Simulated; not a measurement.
**Run report: WNH₇F₂, geometry relaxation (part 1 of 2)**

System: WNH₇F₂.
Method: RKS PBE-D4/def2-SVP.

The input holds or restrains some coordinates. It belongs to a series of runs on one base structure; here: pulled along the bonds that form and break, towards end B.

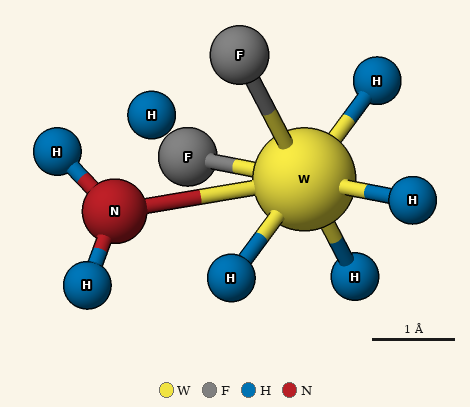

Fig. 1: The structure as given in the input (ball-and-stick view, seen at a tilt). Sticks mark near contacts. Bond lengths as drawn: F–W 1.85 to 2.20 Å, H–N 1.06 Å, H–W 1.72 Å and N–W 2.38 Å.

Input:
```yaml
crystal:
  periodic: [false, false, false]
  atoms:
    - { symbol: W, position_ang: [0.0, 0.0, 0.0] }
    - { symbol: F, position_ang: [0.0, 0.0, 2.2] }
    - { symbol: F, position_ang: [1.85, 0.0, 0.0] }
    - { symbol: H, position_ang: [0.0, 1.72, 0.0] }
    - { symbol: H, position_ang: [-1.72, 0.0, 0.0] }
    - { symbol: H, position_ang: [0.0, -1.72, 0.0] }
    - { symbol: H, position_ang: [0.0, 0.0, -1.72] }
    - { symbol: "N", position_ang: [1.5641, 1.6294, 0.7505] }
    - { symbol: H, position_ang: [2.4032, 1.3328, 1.3263] }
    - { symbol: H, position_ang: [1.4216, 2.6516, 0.5089] }
    - { symbol: H, position_ang: [0.9033, 0.941, 1.8973] }
basis:
  gaussian: { orbitals: def2-SVP }
hamiltonian:
  xc: pbe
  dispersion: d4
relax:
  f_tol: 0.15
  max_steps: 25
  restrain:
    - { distance: [0, 7], at: 2.08, k: 30.0 }
    - { distance: [10, 1], at: 0.92, k: 30.0 }
    - { distance: [0, 1], at: 3.05, k: 30.0 }
    - { distance: [10, 7], at: 2.26, k: 30.0 }
```

Machine: 2 threads of Arm Neoverse V2, 24 GiB of memory available, shared host.

Run as:
```bash
dft run input.yaml --threads 2 --pin off --max-ram 3072MiB --backend cpu --events-out ev --progress --plain --runs-dir out
```

Output:
```
The last accepted step is kept in [file] (removed where the run ends without a failure and the disk answers)
Engine: dft, aarch64-unknown-linux-gnu
Functional definition: PBE
  parameter kappa = 0.804
  parameter beta = 0.06672455060314922
  exchange = pbe_x(kappa = kappa, mu = beta*pi^2/3)
  correlation = pbe_c(beta = beta)
1181 factors; their error is unknown
mean field evaluation 1: about -8831.5997 eV, gradient 7.6e1 eV
mean field evaluation 2: about -8602.1780 eV, gradient 2.8e2 eV
mean field evaluation 4: about -8823.3718 eV, gradient 9.8e1 eV
mean field evaluation 8: about -8844.0717 eV, gradient 9.4e0 eV
mean field evaluation 16: about -8844.2372 eV, gradient 1.1e-1 eV
mean field evaluation 32: about -8826.8794 eV, gradient 6.0e1 eV
mean field -8844.23723478 eV, -325.0197235388 hartree, gradient 2.4e-5 eV, S^2 0.000000; 2 other end points of the search recorded, 0 dependent functions left out
the calculation of the forces begins
reference -8844.23729964 eV, -325.0197259226 hartree; 23, 23 occupied and 86, 86 virtual orbitals, 1181 factors
relax step   1: F+E_penalty+E_count = -8844.45391966 eV  Δ(F+E_penalty+E_count) = +0.000e0 eV  max|allowed force component| = 7.209e0 eV/Å  E_restraint = 23.67210798 eV  max|allowed force component, restraints' pulls added| = 2.149e1 eV/Å  Δτ_max = 0.0000 Å  (110 SCF iters, accepted)
  distance W 0 - N 7 = 2.3800 Å
  distance H 10 - F 1 = 1.3391 Å
  distance W 0 - F 1 = 2.2000 Å
  distance H 10 - N 7 = 1.4919 Å
these checks for a lower state are left out or cut short: starts, cluster_reference, orbital_swaps, neighbouring_geometries, increment
1181 factors; their error is unknown
mean field evaluation 64: about -8845.1206 eV, gradient 8.1e-5 eV
mean field -8845.12060550 eV, -325.0521868141 hartree, gradient 1.2e-5 eV, S^2 0.000000; 0 other end points of the search recorded, 0 dependent functions left out
[... from here on the field's lines of each further geometry are left out, up to the last ...]
relax step   2: F+E_penalty+E_count = -8845.33146959 eV  Δ(F+E_penalty+E_count) = -8.775e-1 eV  max|allowed force component| = 7.955e0 eV/Å  E_restraint = 10.46632127 eV  max|allowed force component, restraints' pulls added| = 1.435e1 eV/Å  Δτ_max = 0.1948 Å  (79 SCF iters, accepted)
relax step   3: F+E_penalty+E_count = -8847.18688867 eV  Δ(F+E_penalty+E_count) = -1.855e0 eV  max|allowed force component| = 5.557e0 eV/Å  E_restraint = 2.63923724 eV  max|allowed force component, restraints' pulls added| = 8.570e0 eV/Å  Δτ_max = 0.1947 Å  (47 SCF iters, accepted)
relax step   4: F+E_penalty+E_count = -8848.97392951 eV  Δ(F+E_penalty+E_count) = -1.787e0 eV  max|allowed force component| = 2.670e0 eV/Å  E_restraint = 0.17077342 eV  max|allowed force component, restraints' pulls added| = 3.231e0 eV/Å  Δτ_max = 0.1948 Å  (47 SCF iters, accepted)
relax step   5: F+E_penalty+E_count = -8850.53245540 eV  Δ(F+E_penalty+E_count) = -1.559e0 eV  max|allowed force component| = 1.199e0 eV/Å  E_restraint = 0.00933433 eV  max|allowed force component, restraints' pulls added| = 1.199e0 eV/Å  Δτ_max = 0.1949 Å  (39 SCF iters, accepted)
relax step   6: F+E_penalty+E_count = -8851.22825648 eV  Δ(F+E_penalty+E_count) = -6.958e-1 eV  max|allowed force component| = 1.109e0 eV/Å  E_restraint = 0.01589495 eV  max|allowed force component, restraints' pulls added| = 9.350e-1 eV/Å  Δτ_max = 0.1954 Å  (37 SCF iters, accepted)
relax step   7: F+E_penalty+E_count = -8851.36406529 eV  Δ(F+E_penalty+E_count) = -1.358e-1 eV  max|allowed force component| = 1.052e0 eV/Å  E_restraint = 0.03846250 eV  max|allowed force component, restraints' pulls added| = 1.052e0 eV/Å  Δτ_max = 0.1906 Å  (37 SCF iters, accepted)
relax step   8: F+E_penalty+E_count = -8851.35929640 eV  Δ(F+E_penalty+E_count) = +4.769e-3 eV  max|allowed force component| = 1.419e0 eV/Å  E_restraint = 0.04326386 eV  max|allowed force component, restraints' pulls added| = 4.409e-1 eV/Å  Δτ_max = 0.1996 Å  (38 SCF iters, rejected (line search))
relax step   9: F+E_penalty+E_count = -8851.41117580 eV  Δ(F+E_penalty+E_count) = -4.711e-2 eV  max|allowed force component| = 1.122e0 eV/Å  E_restraint = 0.03868005 eV  max|allowed force component, restraints' pulls added| = 3.610e-1 eV/Å  Δτ_max = 0.0967 Å  (32 SCF iters, accepted)
relax step  10: F+E_penalty+E_count = -8851.42806752 eV  Δ(F+E_penalty+E_count) = -1.689e-2 eV  max|allowed force component| = 1.006e0 eV/Å  E_restraint = 0.03868893 eV  max|allowed force component, restraints' pulls added| = 1.645e-1 eV/Å  Δτ_max = 0.0997 Å  (31 SCF iters, accepted)
relax step  11: F+E_penalty+E_count = -8851.44686317 eV  Δ(F+E_penalty+E_count) = -1.880e-2 eV  max|allowed force component| = 9.549e-1 eV/Å  E_restraint = 0.03933282 eV  max|allowed force component, restraints' pulls added| = 2.615e-1 eV/Å  Δτ_max = 0.1452 Å  (38 SCF iters, accepted)
relax step  12: F+E_penalty+E_count = -8851.48635178 eV  Δ(F+E_penalty+E_count) = -3.949e-2 eV  max|allowed force component| = 1.128e0 eV/Å  E_restraint = 0.03437891 eV  max|allowed force component, restraints' pulls added| = 5.288e-1 eV/Å  Δτ_max = 0.1951 Å  (38 SCF iters, accepted)
relax step  13: F+E_penalty+E_count = -8851.58343635 eV  Δ(F+E_penalty+E_count) = -9.708e-2 eV  max|allowed force component| = 9.379e-1 eV/Å  E_restraint = 0.03446874 eV  max|allowed force component, restraints' pulls added| = 7.249e-1 eV/Å  Δτ_max = 0.1946 Å  (38 SCF iters, accepted)
relax step  14: F+E_penalty+E_count = -8851.79622872 eV  Δ(F+E_penalty+E_count) = -2.128e-1 eV  max|allowed force component| = 1.428e0 eV/Å  E_restraint = 0.03164064 eV  max|allowed force component, restraints' pulls added| = 9.198e-1 eV/Å  Δτ_max = 0.1945 Å  (38 SCF iters, accepted)
relax step  15: F+E_penalty+E_count = -8852.09656718 eV  Δ(F+E_penalty+E_count) = -3.003e-1 eV  max|allowed force component| = 1.771e0 eV/Å  E_restraint = 0.03620069 eV  max|allowed force component, restraints' pulls added| = 1.110e0 eV/Å  Δτ_max = 0.1942 Å  (36 SCF iters, accepted)
relax step  16: F+E_penalty+E_count = -8852.30557052 eV  Δ(F+E_penalty+E_count) = -2.090e-1 eV  max|allowed force component| = 1.390e0 eV/Å  E_restraint = 0.03917136 eV  max|allowed force component, restraints' pulls added| = 1.111e0 eV/Å  Δτ_max = 0.1918 Å  (37 SCF iters, accepted)
relax step  17: F+E_penalty+E_count = -8852.41548031 eV  Δ(F+E_penalty+E_count) = -1.099e-1 eV  max|allowed force component| = 1.074e0 eV/Å  E_restraint = 0.04230314 eV  max|allowed force component, restraints' pulls added| = 1.204e0 eV/Å  Δτ_max = 0.1973 Å  (38 SCF iters, accepted)
relax step  18: F+E_penalty+E_count = -8852.55416987 eV  Δ(F+E_penalty+E_count) = -1.387e-1 eV  max|allowed force component| = 1.397e0 eV/Å  E_restraint = 0.04046767 eV  max|allowed force component, restraints' pulls added| = 3.468e-1 eV/Å  Δτ_max = 0.1999 Å  (38 SCF iters, accepted)
relax step  19: F+E_penalty+E_count = -8852.58979139 eV  Δ(F+E_penalty+E_count) = -3.562e-2 eV  max|allowed force component| = 1.546e0 eV/Å  E_restraint = 0.05948617 eV  max|allowed force component, restraints' pulls added| = 1.772e0 eV/Å  Δτ_max = 0.1962 Å  (39 SCF iters, accepted)
relax step  20: F+E_penalty+E_count = -8852.61558863 eV  Δ(F+E_penalty+E_count) = -2.580e-2 eV  max|allowed force component| = 1.244e0 eV/Å  E_restraint = 0.04441724 eV  max|allowed force component, restraints' pulls added| = 2.849e-1 eV/Å  Δτ_max = 0.1999 Å  (38 SCF iters, accepted)
relax step  21: F+E_penalty+E_count = -8852.60939476 eV  Δ(F+E_penalty+E_count) = +6.194e-3 eV  max|allowed force component| = 1.321e0 eV/Å  E_restraint = 0.03941377 eV  max|allowed force component, restraints' pulls added| = 5.306e-1 eV/Å  Δτ_max = 0.1945 Å  (33 SCF iters, rejected (line search))
the calculation of the forces begins
reference -8852.42406863 eV, -325.3205841335 hartree; 23, 23 occupied and 86, 86 virtual orbitals, 1181 factors
relax step  22: F+E_penalty+E_count = -8852.62623394 eV  Δ(F+E_penalty+E_count) = -1.065e-2 eV  max|allowed force component| = 1.317e0 eV/Å  E_restraint = 0.03855732 eV  max|allowed force component, restraints' pulls added| = 1.400e-1 eV/Å  Δτ_max = 0.0972 Å  (31 SCF iters, accepted)
```

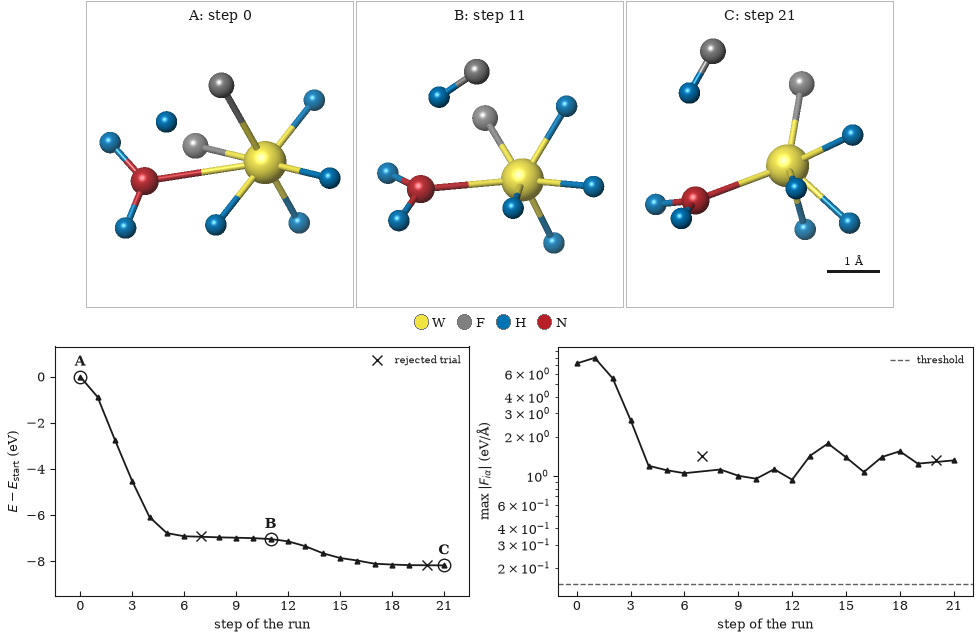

Fig. 2: Frames of the restrained relaxation (ball-and-stick view, seen at a tilt) above the curves, on which the letters mark them (the first geometry is step 0 here and step 1 in the log).

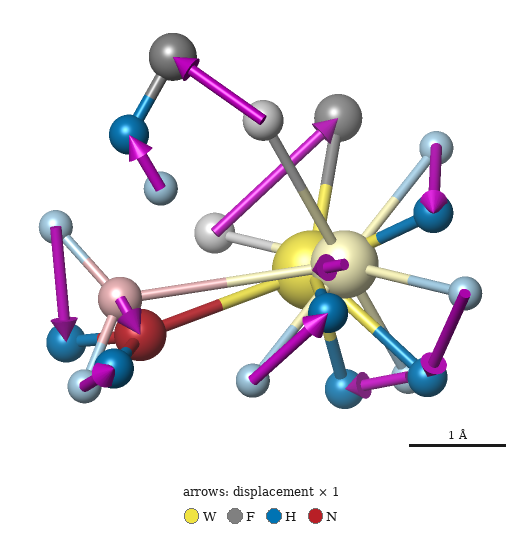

Fig. 3: Start (faint) and end (solid) with the displacements as pink arrows, at true length (ball-and-stick view, seen at a tilt). The two geometries are laid on each other by the best rigid fit. F3 moves most after the best rigid fit: 1.77 Å. By element the largest moves are F 1.77 Å, H 1.48 Å, W 0.53 Å, N 0.45 Å. Among the contacts that change: W1–F2 2.200 → 3.047 Å, F2–H11 1.339 → 0.935 Å, W1–N8 2.380 → 2.032 Å, W1–F3 1.850 → 1.895 Å. New bonds form: F2–H11 (1.34 → 0.93 Å). Bonds break: W1–F2 (2.20 → 3.05 Å). Among the angles that change: H4–W1–H6 180.0° → 59.7°, F3–W1–N8 48.9° → 125.3°, F3–W1–H5 180.0° → 124.9°. Over 21 geometry steps the energy falls by 8.172 eV. The largest force component goes from 7.2 to 1.3 eV/Å. The line search rejected the trial steps at points 7, 20 (counted from 0) and went back. (Atoms are counted from 1 in the order of the input.)

```
  distance W 0 - N 7 = 2.0320 Å
  distance H 10 - F 1 = 0.9348 Å
  distance W 0 - F 1 = 3.0467 Å
  distance H 10 - N 7 = 2.2542 Å
1181 factors; their error is unknown
mean field -8852.42400135 eV, -325.3205816610 hartree, gradient 2.5e-5 eV, S^2 0.000000; 1 other end points of the search recorded, 0 dependent functions left out
the calculation of the forces begins
reference -8852.42406863 eV, -325.3205841335 hartree; 23, 23 occupied and 86, 86 virtual orbitals, 1181 factors
Total energy: -8852.62630122 eV, -325.3280160443 hartree
Atom 0 at     0.513224     0.057276    -0.152174 Å, force     0.397336     1.248721     0.529461 eV/Å
Atom 1 at     0.960739    -0.039598     2.859949 Å, force    -0.105244    -0.368533    -0.027495 eV/Å
Atom 2 at     1.247310    -1.641410     0.253709 Å, force     0.015295     0.043977     0.024652 eV/Å
Atom 3 at    -0.774585     0.978129     0.451957 Å, force     0.076879    -0.006829     0.001838 eV/Å
Atom 4 at    -0.813000     0.320726    -1.166688 Å, force     0.026190    -0.012346     0.013403 eV/Å
Atom 5 at    -0.913715    -0.687010     0.315226 Å, force     0.035857     0.020867    -0.020882 eV/Å
Atom 6 at     0.798588     0.246274    -1.818983 Å, force     0.001245    -0.015949     0.029583 eV/Å
Atom 7 at     1.247867     1.839465     0.490491 Å, force    -0.600989    -1.316885    -0.161364 eV/Å
Atom 8 at     2.248592     2.038872     0.331062 Å, force    -0.050905     0.016436     0.007283 eV/Å
Atom 9 at     0.767909     2.643194     0.911271 Å, force     0.101529    -0.103714    -0.060511 eV/Å
Atom 10 at     1.139272     0.798883     2.487182 Å, force     0.102808     0.494254    -0.335968 eV/Å
Dipole moment:     0.434632     0.727598     0.010445 e Å
```

Trajectory as extended XYZ (Å, eV, eV/Å), 20 of the 22 frames kept, from step=1 to step=22:
```
11
Properties=species:S:1:pos:R:3:forces:R:3 step=1 energy=-8844.45392
W     0.0000    0.0000    0.0000    2.9295   0.2636   3.6926
F     0.0000    0.0000    2.2000    0.6742   0.7875  -1.1652
F     1.8500    0.0000    0.0000    3.3928  -7.2086  -4.0149
H     0.0000    1.7200    0.0000   -1.8431   1.5194  -2.1973
H    -1.7200    0.0000    0.0000   -0.7754  -0.0080   0.0304
H     0.0000   -1.7200    0.0000   -1.3173  -1.1150  -0.9117
H     0.0000    0.0000   -1.7200   -0.1141   0.1471   0.0906
N     1.5641    1.6294    0.7505   -2.7471   4.6131   5.5373
H     2.4032    1.3328    1.3263   -0.2463   0.5508  -1.5234
H     1.4216    2.6516    0.5089    0.5186  -0.7739   1.3945
H     0.9033    0.9410    1.8973   -0.4718   1.2240  -0.9331
11
Properties=species:S:1:pos:R:3:forces:R:3 step=2 energy=-8845.33147
W     0.0771    0.0538   -0.1049    3.2440   2.3888   2.5206
F     0.0396    0.0424    2.3736    1.9251   1.8124  -1.6052
F     1.9033   -0.0756   -0.0492    4.0131  -7.9551  -2.2473
H    -0.0234    1.7445   -0.0315   -2.6615   1.3550  -0.6154
H    -1.7215    0.0009   -0.0011    0.3989  -0.1964   0.4498
H    -0.0170   -1.7282   -0.0135   -1.3737  -0.1160   0.3128
H    -0.0004    0.0025   -1.7297   -0.0768   0.2777  -1.5586
N     1.5600    1.6589    0.6774   -2.6350   2.5151   2.6890
H     2.3885    1.3436    1.2967   -1.0292   0.5686  -1.6380
H     1.4243    2.6642    0.5181    0.0104   0.3604   1.2037
H     0.7918    0.8478    2.0270   -1.8154  -1.0105   0.4887
11
Properties=species:S:1:pos:R:3:forces:R:3 step=3 energy=-8847.18689
W     0.1728    0.1486   -0.2260    1.7979   1.1105   2.7414
F     0.0794    0.0856    2.4979    0.2957   0.0947  -0.6964
F     1.9682   -0.1997   -0.0624    2.6451  -5.5567  -0.3637
H    -0.0730    1.7685   -0.0215   -2.7937   1.0443   0.0816
H    -1.7021   -0.0040    0.0109    1.3859   0.0572   0.4786
H    -0.0379   -1.7153    0.0062   -0.7215   1.1392   0.5764
H    -0.0010    0.0084   -1.7725   -0.0033   0.3661  -3.2476
N     1.5470    1.6851    0.5737   -0.5054  -0.4388   1.3825
H     2.3587    1.3523    1.2669   -1.5773   0.7915  -2.1643
H     1.4164    2.6824    0.5313   -0.3579   1.0912   0.9276
H     0.6937    0.7430    2.1586   -0.1655   0.3007   0.2840
```

Cost: the PBE-D4/def2-SVP relaxation behind this (11 atoms in its input) needed 50 s on 2 threads of Arm Neoverse V2. The machine was shared, so the time is rough. The program was a development build.
